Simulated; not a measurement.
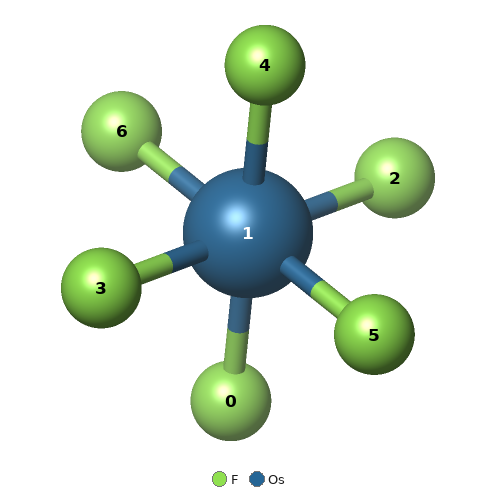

The picture shows the input geometry. Atoms are numbered from 0, in the order of the input.

Input file:

```yaml
crystal:
  periodic: [false, false, false]
  atoms:
    - {symbol: F, position_ang: [-0.861019, -1.420949, 0.768932]}
    - {symbol: Os, position_ang: [0.000016, 0.000010, -0.000030]}
    - {symbol: F, position_ang: [1.477975, -0.488305, 0.964258]}
    - {symbol: F, position_ang: [-1.477989, 0.488326, -0.964246]}
    - {symbol: F, position_ang: [0.860883, 1.421046, -0.769023]}
    - {symbol: F, position_ang: [-0.661513, 1.025236, 1.365421]}
    - {symbol: F, position_ang: [0.661648, -1.025366, -1.365311]}
basis:
  gaussian: {orbitals: def2-SVP}
hamiltonian: {xc: {name: PBE}}
md: {timestep: 1 fs, n_steps: 30, ensemble: nvt_langevin, temperature: 1000, initial_velocities: maxwell_boltzmann, friction: 0.01, seed: 723}
```

It was started with:

```sh
dft run in.yaml --threads 2 --pin off --events-out ev --progress --plain --max-ram 32768MiB --backend cpu
```

What the program printed (its end):

```
mean field -18742.91772840 eV, -688.7895221129 hartree, gradient 3.9e-6 eV, S^2 0.000000; 14 other end points of the search recorded, 0 dependent functions left out
the calculation of the forces begins
reference -18742.91778108 eV, -688.7895240487 hartree; 35, 35 occupied and 81, 81 virtual orbitals, 1185 factors
the trajectory goes on in another electronic state from step 30 on, where its energy jumps by -14.186 meV, which the conserved energy leaves out
md step    30: t =    30.00 fs  T =   548.8 K  F+E_penalty+E_count = -18742.91772840 eV  E_kin = 0.496550 eV  (452 SCF iters)
Total energy: -18742.91778108 eV, -688.7895240487 hartree
Atom 0 at    -0.747741    -1.350621     1.003119 Å, force    -0.600517    -0.862726    -0.293304 eV/Å
Atom 1 at    -0.009695    -0.024366    -0.062890 Å, force     0.982944     1.013353    -0.258701 eV/Å
Atom 2 at     1.464472    -0.418640     1.185434 Å, force    -1.312760     0.557732    -1.781691 eV/Å
Atom 3 at    -1.505506     0.337197    -1.287385 Å, force     1.592416    -0.383127     1.516157 eV/Å
Atom 4 at     0.928730     1.535006    -0.647273 Å, force    -0.540138    -0.630837     0.338870 eV/Å
Atom 5 at    -0.706048     1.102563     1.230091 Å, force    -0.058555     0.447464    -0.139176 eV/Å
Atom 6 at     0.584207    -1.012704    -1.527002 Å, force    -0.063390    -0.141858     0.617844 eV/Å
Dipole moment:    -0.035925    -0.108980    -0.067801 e Å
```

The calculation finished and met its thresholds.

The singlet of F6Os was imposed, and no run here tests it against higher spins, which may well lie lower.

Cost: the run behind this (7 atoms in its input) needed 1.8 min of wall time on 2 threads of AMD EPYC 7R13. The host was shared, so the time is rough. The program was a development build.
